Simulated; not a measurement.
**YCl3 monolayer in a perpendicular field**

Aim: how the YCl3 monolayer screens a field along its normal, and what the field does to its bands. A positive field points along +c.

Main program and level: unnamed code; plane-wave DFT, PBE-D3(BJ), built-in PAW.

**1. Set-up**

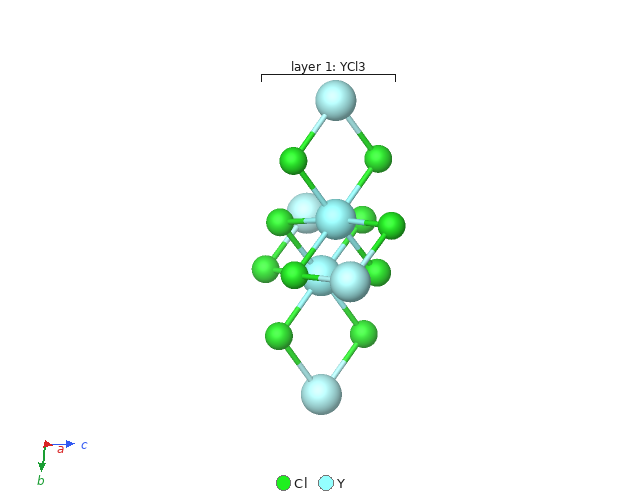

The starting structure, seen from the side, with the c axis across the page (chlorine green, yttrium teal). Some periodic images of atoms are drawn too.

The cell holds 8 atoms: 6 Cl and 2 Y. Cell: a = 7.168 Å, b = 7.168 Å, c = 37.568 Å, α = 90.0°, β = 90.0°, γ = 120.0°. Vacuum lies along c.

**2. Relaxation**

The starting cell is a guess, so the in-plane lattice and the atoms are relaxed first, with the slab cut off from its images along the normal.

input.yaml reads:

```yaml
crystal:
  lattice:
    - [7.1675, 0.0, 0.0]
    - [-3.58375, 6.2072370816, 0.0]
    - [0.0, 0.0, 37.5683800007]
  atoms:
    - { symbol: Cl, position: [0.64, 0.0, 0.4565009191] }
    - { symbol: Cl, position: [0.0, 0.64, 0.4565009191] }
    - { symbol: Cl, position: [0.36, 0.36, 0.4565009191] }
    - { symbol: "Y", position: [0.3333333333, 0.6666666667, 0.5] }
    - { symbol: "Y", position: [0.6666666667, 0.3333333333, 0.5] }
    - { symbol: Cl, position: [0.36, 0.0, 0.5434990809] }
    - { symbol: Cl, position: [0.0, 0.36, 0.5434990809] }
    - { symbol: Cl, position: [0.64, 0.64, 0.5434990809] }
  periodic: [true, true, false]
kpoints:
  mp_grid: { grid: [6, 6, 1] }
hamiltonian:
  xc: pbe
  dispersion: d3bj
scf:
  occupations: { method: fermi_dirac, width: 0.05 }
  convergence: { dr2_threshold: 1.0e-09 }
relax:
  f_tol: 0.004
  max_steps: 90
  cell: {}
output:
  write_potential: true
  write_density: true
  volumetric_format: npy
```

On the command line:

```
$ dft run input.yaml --threads 2 --pin off --max-ram 3072MiB --backend cpu --events-out ev --progress --plain --runs-dir out
```

Numbers of over 12 decimals in the logs are rounded to 6 here.

Log:

```text
Warning: relax.cell: scf.convergence.dr2_threshold = 1e-9 eV is looser than the 4.5441659678e-10 eV advised for a relaxation that steers and ends on the stress (1e-10 eV for each atom of the cell: 8, times the square of relax.cell.stress_2d_tol = 0.05 N/m over 13.3 Å (the atoms' height at the walk's start and 5 Å past either face), 3.768e-2 GPa, over a crystal's default 0.05). What an SCF threshold leaves in a stress goes as its square root, and in the free energy as the threshold itself, and one threshold admits the most on a small cell: [figures from the program's tests cut] Set scf.convergence.dr2_threshold to 4.5441659678e-10 eV or tighter. [rest of the remark cut]
Engine: dft, x86_64-unknown-linux-gnu
Pseudopotentials: kind: paw
Pseudopotential: Cl, paw, valence charge 7, recommended cutoff 420 eV (normal), Cl.paw
Pseudopotential: Y, paw, valence charge 11, recommended cutoff 420 eV (normal), Y.paw
Functional definition: PBE
  parameter kappa = 0.804
  parameter beta = 0.066725
  exchange = pbe_x(kappa = kappa, mu = beta*pi^2/3)
  correlation = pbe_c(beta = beta)
Crystal: 8 atoms, lattice volume = 1671.431 Å³
Basis set: ecut = 420 eV, 32519 PW (Γ), exchange–correlation on 96×96×512 points (8 copies of the dense FFT grid, shifted against one another)
Bands: 40, of which v1, the nominal top of the filled ones, is band 32 counted from 1 (31 counted from 0)
Symmetry: 12 space group operations
Space group: P-31m (ITA 162), of the structure as read, at distance tolerance 1.2e-4 Å
k-points: 7 of 36
Non-local potential: Cl, projectors of the file, l = 0: 2, l = 1: 2, l = 2: 2
Non-local potential: Y, projectors of the file, l = 0: 3, l = 1: 2, l = 2: 2, l = 3: 1
PAW form: soft (Blöchl's): semilocal exchange-correlation on the pseudo side does not see the compensation charge
PAW one-centre angular grid: Cl, 110 points (default); XC on 64 Gauss nodes
PAW one-centre angular grid: Y, 590 points (default); XC on 64 Gauss nodes
Initial density: superposition of atomic densities (neutral atoms: chi_scale 0, normalization atom), corrected by the library's trained network
Initial wavefunctions: pseudopotential atomic-orbital guess
Functional: x = pbe(κ = 0.804, μ = 0.219515), c = pbe(β = 0.066725)
SCF iter   1: F=—  HF=-14192.784510 eV  |F-HF|=—  |Δ(HF+E_count)|=         —  Δρ=4.03e-4  dr2=7.53e-3  ethr=1.77e-3  ⟨swp⟩=8.9  Hψ=1433  notcnv=0
preconditioner: auto → Resta (q_TF=auto, 1.584 Å⁻¹)  ε∞=1.5  [insulator: Δε(μ)=4.356 eV  Ē_g=8.872 eV  σ=0.050 eV  W_gap=1.00  n_scr=108 (ndim 8)  ℏωp=6.3 eV  f_vac=0.814  D(μ)=0.00/eV (n_scr^D=0)  ε∞_Penn≈1.5  vacuum switching on, ρ_ref=5.7e-3 e/Å³]
SCF iter   2: F=—  HF=-14192.786317 eV  |F-HF|=—  |Δ(HF+E_count)|=   1.81e-3  Δρ=2.17e-4  dr2=1.36e-3  ethr=1.18e-5  ⟨swp⟩=3.3  Hψ=695  notcnv=0  defer=12
SCF iter   3: F=—  HF=-14192.786707 eV  |F-HF|=—  |Δ(HF+E_count)|=   3.90e-4  Δρ=1.01e-4  dr2=1.90e-4  ethr=2.13e-6  ⟨swp⟩=2.0  Hψ=392  notcnv=0  defer=12
SCF iter   4: F=—  HF=-14192.787630 eV  |F-HF|=—  |Δ(HF+E_count)|=   9.23e-4  Δρ=2.30e-5  dr2=1.12e-5  ethr=2.97e-7  ⟨swp⟩=3.6  Hψ=635  notcnv=0  defer=12
SCF iter   5: F=—  HF=-14192.787667 eV  |F-HF|=—  |Δ(HF+E_count)|=   3.77e-5  Δρ=6.50e-6  dr2=5.97e-7  ethr=1.75e-8  ⟨swp⟩=2.9  Hψ=521  notcnv=0  defer=12
SCF iter   6: F=—  HF=-14192.787706 eV  |F-HF|=—  |Δ(HF+E_count)|=   3.87e-5  Δρ=1.81e-6  dr2=6.34e-8  ethr=9.32e-10  ⟨swp⟩=2.1  Hψ=504  notcnv=0  defer=12
SCF iter   7: F=—  HF=-14192.787706 eV  |F-HF|=—  |Δ(HF+E_count)|=   8.53e-8  Δρ=3.16e-7  dr2=1.54e-9  ethr=9.91e-11  ⟨swp⟩=2.9  Hψ=530  notcnv=0  defer=12
SCF iter   8: F=-14192.787706 eV  HF=-14192.787706 eV  |F-HF|=1.10e-9  |Δ(HF+E_count)|=   2.25e-8  Δρ=5.14e-8  dr2=4.50e-11  ethr=1.56e-12  ⟨swp⟩=9.1  Hψ=1903  notcnv=0
SCF 1 converged in 8 iterations: F = -14192.787706 eV  dr2 = 4.50e-11
  greatest PAW one-centre occupation: 0.993 electrons in one spin orbital (limit 2), on the Y atom at site 4 (counted from 0), in its partial waves of l = 0
relax step   1: F+E_penalty+E_count = -14192.78770614 eV  Δ(F+E_penalty+E_count) = +0.000e0 eV  max|allowed force component| = 1.136e0 eV/Å  Δτ_max = 0.0000 Å  P = -3.485 N/m  Ω = 1671.431 Å³  fix = [c, alpha, beta]  reactions: c +0.000 N/m  (8 SCF iters, accepted)
Crystal: 8 atoms, lattice volume = 1644.749 Å³
Basis set: ecut = 420 eV, 32063 PW (Γ), exchange–correlation on 96×96×512 points (8 copies of the dense FFT grid, shifted against one another)
Initial density: handed on by an earlier stage of this run
Initial wavefunctions: those handed on with the density
iter 1 solved again at ethr=1.33e-3 eV; its pass at ethr=3.10e-3 eV (dr2=8.52e-1 eV) is discarded
SCF iter   1: F=—  HF=-14194.031026 eV  |F-HF|=—  |Δ(HF+E_count)|=         —  Δρ=4.04e-3  dr2=9.22e-1  ethr=1.33e-3  ⟨swp⟩=1.6  Hψ=1618  notcnv=0
preconditioner: auto → Resta (q_TF=auto, 1.588 Å⁻¹)  ε∞=1.5  [insulator: Δε(μ)=4.662 eV  Ē_g=9.277 eV  σ=0.050 eV  W_gap=1.00  n_scr=108 (ndim 8)  ℏωp=6.3 eV  f_vac=0.823  D(μ)=0.00/eV (n_scr^D=0)  ε∞_Penn≈1.5  vacuum switching on, ρ_ref=6.2e-3 e/Å³]
SCF iter   2: F=—  HF=-14193.791705 eV  |F-HF|=—  |Δ(HF+E_count)|=   2.39e-1  Δρ=1.82e-3  dr2=7.57e-2  ethr=1.33e-3  ⟨swp⟩=4.1  Hψ=796  notcnv=0  defer=6
SCF iter   3: F=—  HF=-14193.773202 eV  |F-HF|=—  |Δ(HF+E_count)|=   1.85e-2  Δρ=6.94e-4  dr2=5.35e-3  ethr=1.18e-4  ⟨swp⟩=2.0  Hψ=456  notcnv=0  defer=8
SCF iter   4: F=—  HF=-14193.772469 eV  |F-HF|=—  |Δ(HF+E_count)|=   7.33e-4  Δρ=1.52e-4  dr2=3.84e-4  ethr=8.36e-6  ⟨swp⟩=3.0  Hψ=659  notcnv=0  defer=8
SCF iter   5: F=—  HF=-14193.772475 eV  |F-HF|=—  |Δ(HF+E_count)|=   6.34e-6  Δρ=3.62e-5  dr2=1.32e-5  ethr=6.00e-7  ⟨swp⟩=2.7  Hψ=501  notcnv=0  defer=8
SCF iter   6: F=—  HF=-14193.772499 eV  |F-HF|=—  |Δ(HF+E_count)|=   2.34e-5  Δρ=9.16e-6  dr2=1.30e-6  ethr=2.06e-8  ⟨swp⟩=3.3  Hψ=597  notcnv=0  defer=8
SCF iter   7: F=—  HF=-14193.772533 eV  |F-HF|=—  |Δ(HF+E_count)|=   3.37e-5  Δρ=1.45e-6  dr2=2.73e-8  ethr=2.04e-9  ⟨swp⟩=2.4  Hψ=514  notcnv=0  defer=8
SCF iter   8: F=—  HF=-14193.772533 eV  |F-HF|=—  |Δ(HF+E_count)|=   2.33e-8  Δρ=3.99e-7  dr2=1.70e-9  ethr=4.26e-11  ⟨swp⟩=3.3  Hψ=595  notcnv=0  defer=8
SCF iter   9: F=-14193.772533 eV  HF=-14193.772533 eV  |F-HF|=6.18e-11  |Δ(HF+E_count)|=   2.01e-9  Δρ=6.94e-8  dr2=1.29e-10  ethr=1.56e-12  ⟨swp⟩=9.4  Hψ=1920  notcnv=0
SCF 2 converged in 9 iterations: F = -14193.772533 eV  dr2 = 1.29e-10
[...]
SCF iter   2: F=—  HF=-14193.833543 eV  |F-HF|=—  |Δ(HF+E_count)|=   4.45e-3  Δρ=2.36e-4  dr2=1.83e-3  ethr=2.41e-5  ⟨swp⟩=2.3  Hψ=464  notcnv=0
SCF iter   3: F=—  HF=-14193.833191 eV  |F-HF|=—  |Δ(HF+E_count)|=   3.53e-4  Δρ=9.67e-5  dr2=2.32e-4  ethr=2.86e-6  ⟨swp⟩=3.0  Hψ=566  notcnv=0
SCF iter   4: F=—  HF=-14193.833206 eV  |F-HF|=—  |Δ(HF+E_count)|=   1.59e-5  Δρ=3.36e-5  dr2=2.79e-5  ethr=3.63e-7  ⟨swp⟩=2.7  Hψ=500  notcnv=0
SCF iter   5: F=—  HF=-14193.833211 eV  |F-HF|=—  |Δ(HF+E_count)|=   4.52e-6  Δρ=7.80e-6  dr2=9.83e-7  ethr=4.35e-8  ⟨swp⟩=2.4  Hψ=477  notcnv=0
SCF iter   6: F=—  HF=-14193.833261 eV  |F-HF|=—  |Δ(HF+E_count)|=   5.04e-5  Δρ=1.42e-6  dr2=2.79e-8  ethr=1.54e-9  ⟨swp⟩=2.9  Hψ=626  notcnv=0
SCF iter   7: F=—  HF=-14193.833261 eV  |F-HF|=—  |Δ(HF+E_count)|=   2.67e-8  Δρ=3.18e-7  dr2=1.01e-9  ethr=4.36e-11  ⟨swp⟩=2.9  Hψ=554  notcnv=0
SCF iter   8: F=-14193.833261 eV  HF=-14193.833261 eV  |F-HF|=2.89e-10  |Δ(HF+E_count)|=   2.16e-9  Δρ=8.00e-8  dr2=1.01e-10  ethr=1.56e-12  ⟨swp⟩=9.7  Hψ=1941  notcnv=0
SCF 3 converged in 8 iterations: F = -14193.833261 eV  dr2 = 1.01e-10
relax step   3: F+E_penalty+E_count = -14193.83326139 eV  Δ(F+E_penalty+E_count) = -6.073e-2 eV  max|allowed force component| = 6.218e-2 eV/Å  Δτ_max = 0.0088 Å  P = -0.383 N/m  Ω = 1597.512 Å³  energy of the carried Pulay correction = +1.285e-4 eV  fix = [c, alpha, beta]  reactions: c -0.000 N/m  (8 SCF iters, accepted)
[...]
relax step   4: F+E_penalty+E_count = -14193.86068304 eV  Δ(F+E_penalty+E_count) = -2.742e-2 eV  max|allowed force component| = 3.943e-2 eV/Å  Δτ_max = 0.0353 Å  P = +0.029 N/m  Ω = 1544.680 Å³  energy of the carried Pulay correction = +2.240e-4 eV  fix = [c, alpha, beta]  reactions: c +0.000 N/m  (8 SCF iters, accepted)
[...]
relax step   5: F+E_penalty+E_count = -14193.86434837 eV  Δ(F+E_penalty+E_count) = -3.665e-3 eV  max|allowed force component| = 1.844e-2 eV/Å  Δτ_max = 0.0259 Å  P = +0.029 N/m  Ω = 1534.008 Å³  energy of the carried Pulay correction = +2.437e-4 eV  fix = [c, alpha, beta]  reactions: c +0.000 N/m  (7 SCF iters, accepted)
[...]
relax step   6: F+E_penalty+E_count = -14193.86540340 eV  Δ(F+E_penalty+E_count) = -1.055e-3 eV  max|allowed force component| = 9.025e-4 eV/Å  Δτ_max = 0.0212 Å  P = -0.013 N/m  Ω = 1531.471 Å³  energy of the carried Pulay correction = +2.484e-4 eV  fix = [c, alpha, beta]  reactions: c -0.000 N/m  (7 SCF iters, accepted)
Initial wavefunctions: pseudopotential atomic-orbital guess (no wavefunctions were taken with the density)
iter 1 solved again at ethr=5.03e-8 eV; its pass at ethr=3.10e-3 eV (dr2=3.22e-5 eV) is discarded
SCF iter   1: F=—  HF=-14193.865143 eV  |F-HF|=—  |Δ(HF+E_count)|=         —  Δρ=9.64e-6  dr2=1.48e-7  ethr=5.03e-8  ⟨swp⟩=7.4  Hψ=2988  notcnv=0
preconditioner: auto → Resta (q_TF=auto, 1.607 Å⁻¹)  ε∞=1.4  [insulator: Δε(μ)=5.016 eV  Ē_g=9.832 eV  σ=0.050 eV  W_gap=1.00  n_scr=108 (ndim 8)  ℏωp=6.6 eV  f_vac=0.820  D(μ)=0.00/eV (n_scr^D=0)  ε∞_Penn≈1.4  vacuum switching on, ρ_ref=7.0e-3 e/Å³]
SCF iter   2: F=—  HF=-14193.865168 eV  |F-HF|=—  |Δ(HF+E_count)|=   2.46e-5  Δρ=4.84e-6  dr2=4.00e-8  ethr=2.31e-10  ⟨swp⟩=3.0  Hψ=603  notcnv=0
SCF iter   3: F=—  HF=-14193.865168 eV  |F-HF|=—  |Δ(HF+E_count)|=   1.11e-7  Δρ=1.09e-6  dr2=2.79e-8  ethr=6.25e-11  ⟨swp⟩=2.1  Hψ=508  notcnv=0
SCF iter   4: F=-14193.865168 eV  HF=-14193.865168 eV  |F-HF|=1.03e-9  |Δ(HF+E_count)|=   4.19e-9  Δρ=1.96e-7  dr2=3.85e-10  ethr=1.56e-12  ⟨swp⟩=15.6  Hψ=2471  notcnv=0
SCF 7 converged in 4 iterations: F = -14193.865168 eV  dr2 = 3.85e-10
relax step   7: F+E_penalty+E_count = -14193.86516790 eV  Δ(F+E_penalty+E_count) = +2.355e-4 eV  max|allowed force component| = 9.323e-4 eV/Å  Δτ_max = 0.0000 Å  P = -0.013 N/m  Ω = 1531.471 Å³  fix = [c, alpha, beta]  reactions: c -0.000 N/m  stress off target by 1.31e-2 N/m on what of the cell is left free  SCF on the basis re-selected at this cell (its energy is not comparable with the rows above)  (4 SCF iters)
basis re-selected at this cell: Δ(F+E_penalty+E_count) = +2.355e-4 eV, ΔP = +0.000 N/m vs the last step (what re-selecting the basis moved, of the pressure what is left beyond the Pulay correction that the steps carried, after the strain that the cell walked since its last selection, with what the two solves' SCF thresholds leave and, on support functions, any second-order correction that the steps lacked; it is no m [...]
WARN: The output density's exchange-correlation potential varies sharply where the density is thin. Do not read a vacuum level from v_tot or v_xc, or from such a field of the output density. On a cell that repeats whose density bears no net charge and no dipole along the vacuum's axis use v_es (v_loc + v_h of the components); under efield.dipole_correction with no amplitude use v_es + v_field, which holds any externa [...]
SCF converged after 4 iterations
Free energy (F): -14193.865168 eV
Harris-Foulkes:  -14193.865168 eV  (|F-HF|=1.03e-9)
Internal energy: -14193.865168 eV  (E = F + TS)
E sigma→0 (E₀):  -14193.865168 eV
Fermi energy:    -5.820748 eV
--- Per-component energies (eV) ---
  E_band       = -1122.250076
  E_kinetic    = 1575.125188
  E_local      = -74999.038302  (includes V_loc(G=0)·N_el)
  E_nonlocal   = 269.430154
  E_hartree    = 36625.588461
  E_xc         = -990.912097
  E_vxc        = -1131.896323  (∫ρ·V_xc dr)
  E_paw        = -9606.057877  (= ΣΔE_a)
  E_vpaw       = -87.049099  (= ΣTr[D̂ρ^β])
  E_aug_tail   = 0.000547  (compensation charges beyond the density's cutoff)
  E_ewald      = 32933.045958
  E_disp       = -1.047200  (pairwise vdW)
  E_smearing   = -0.000000  (= −TS)
  E_closure    = 0.000000  (closes the sum)
  Σ components = -14193.865168   (vs F -14193.865168, Δ=0.00e0)
--- Forces (eV/Å), atoms counted from 1 ---
  atom   1  Cl     0.00093227     0.00000000     0.00053083
  atom   2  Cl    -0.00046614     0.00080737     0.00053083
  atom   3  Cl    -0.00046614    -0.00080737     0.00053083
  atom   4  Y     -0.00000000    -0.00000000     0.00000000
  atom   5  Y      0.00000000     0.00000000    -0.00000000
  atom   6  Cl    -0.00093227    -0.00000000    -0.00053083
  atom   7  Cl     0.00046614    -0.00080737    -0.00053083
  atom   8  Cl     0.00046614     0.00080737    -0.00053083
  max |Σ_I F_I| component: 2.33e-18 eV/Å
--- 2D stress c σ (N/m, compression-positive) ---
       -0.013081       0.000000      -0.000000
        0.000000      -0.013081       0.000000
       -0.000000       0.000000      -0.000000
  P = ½ c Tr σ = -0.0131 N/m
--- Band table (eV; the first three rows and the last of 7) ---
  k-point 0: bands = [... 28 lower, -8.4296, -8.4296, -8.4166, -8.4166, -2.8645, -2.7714, -2.7714, -2.6826, ... 4 higher]
  k-point 1: bands = [... 28 lower, -8.5635, -8.4588, -8.4333, -8.3986, -3.0082, -2.9586, -2.8096, -2.5879, ... 4 higher]
  k-point 2: bands = [... 28 lower, -8.5943, -8.4924, -8.3873, -8.3677, -3.2333, -3.1026, -2.8668, -2.6107, ... 4 higher]
  k-point 6: bands = [... 28 lower, -8.6521, -8.4980, -8.4197, -8.4197, -3.3078, -3.3078, -2.9764, -2.4047, ... 4 higher]
--- Relaxed structure (6 steps of the walk, 6 accepted, 1 SCFs on fresh bases) ---
  F+E_penalty+E_count = -14193.86516790 eV   max|allowed force component| = 9.323e-4 eV/Å   (the final SCF, on the basis selected at the relaxed cell)
  cell:  # Å, volume = 1531.4707 Å³
    - [6.860848, 0.0, 0]
    - [-3.430424, 5.941669, 0]
    - [0, 0, 37.5683800007]
  atoms:
    - { symbol: Cl, position: [0.635908, 0, 0.460433] }
    - { symbol: Cl, position: [0, 0.635908, 0.460433] }
    - { symbol: Cl, position: [0.364092, 0.364092, 0.460433] }
    - { symbol: Y, position: [0.333333, 0.666667, 0.5] }
    - { symbol: Y, position: [0.666667, 0.333333, 0.5] }
    - { symbol: Cl, position: [0.364092, 0, 0.539567] }
    - { symbol: Cl, position: [2.7755575615628914e-17, 0.364092, 0.539567] }
    - { symbol: Cl, position: [0.635908, 0.635908, 0.539567] }
```

Run time: 62 s. Hardware: 2 threads of Intel Xeon 6975P-C (Granite Rapids), shared host; peak memory 1.8 GiB.

Step by step:

```csv
step,energy less that of the first step (eV),largest force component (eV/Å),volume (Å³)
1,0.0000,1.1358,1671.43
2,-0.9848,0.0765,1644.75
3,-1.0456,0.0622,1597.51
4,-1.0730,0.0394,1544.68
5,-1.0766,0.0184,1534.01
6,-1.0777,0.0009,1531.47
7*,-1.0775,0.0009,1531.47
```

Relaxation steps marked * repeat the geometry before them on a plane-wave basis chosen anew for their cell, so energy and pressure can jump there.

The run keeps the 12 symmetry operations that it works with, so distortions that break them were not tested.

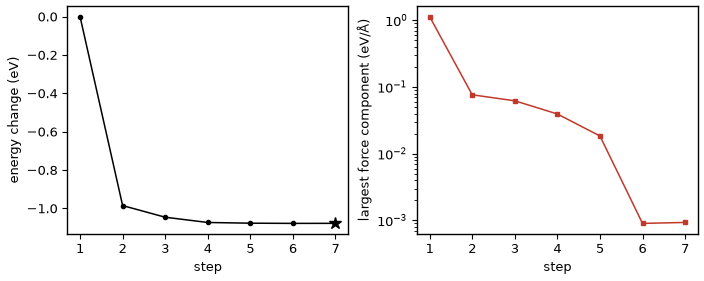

Energy and largest force along the relaxation. Stars mark steps on a basis chosen anew.

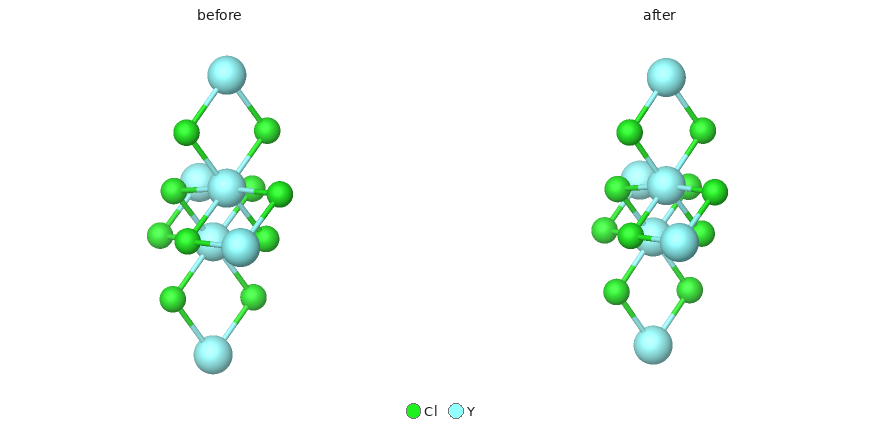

The structure before and after the relaxation, drawn at the same scale.

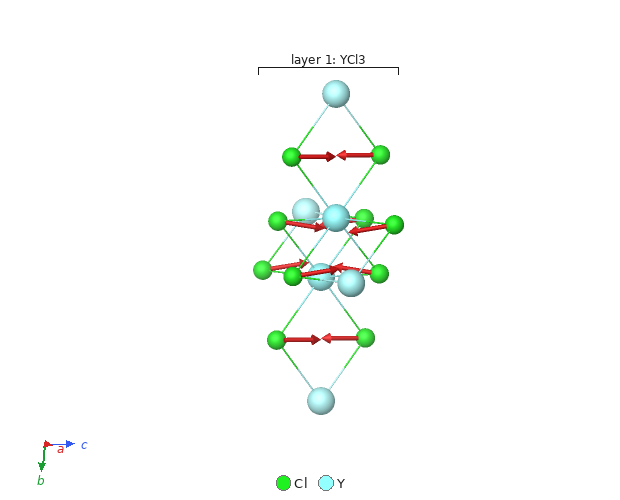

Displacements in the relaxation, exaggerated, measured against the changing cell; the longest in the cell stands for 0.15 Å. Some periodic images of atoms are drawn too.

```csv
cell as run,before,after,change
a (Å),7.168,6.861,-4.3 %
b (Å),7.168,6.861,-4.3 %
```

The atoms that moved most (Å, along periodic axes as changes of fractional coordinates times the final cell, across vacuum about the mean position):

```csv
atom,dx,dy,dz,length
Cl7,-0.014,0.024,-0.148,0.150
Cl6,0.028,0.000,-0.148,0.150
Cl8,-0.014,-0.024,-0.148,0.150
Cl3,0.014,0.024,0.148,0.150
Cl2,0.014,-0.024,0.148,0.150
Cl1,-0.028,0.000,0.148,0.150
```

This step gave:

* gap on the k-mesh: 5.016 eV

The lattice constant a goes from 7.168 to 6.861 Å.

(Part 1 of 2 ends here.)

[Logs are printed without paths, hosts, clocks, repeated set-up lines and the standing remarks that a program may print on its own settings, such as how far it seeks lower states.]

[Hosts, paths, dates, database ids (printed as entryN), source tags and the programs' standing remarks are cut or masked in the printed files.]

[Maps of the electrostatic potential energy from the program leave out the sawtooth potential of an applied field or a dipole correction, so their vacuum need not be flat; planar profiles and work functions include it.]
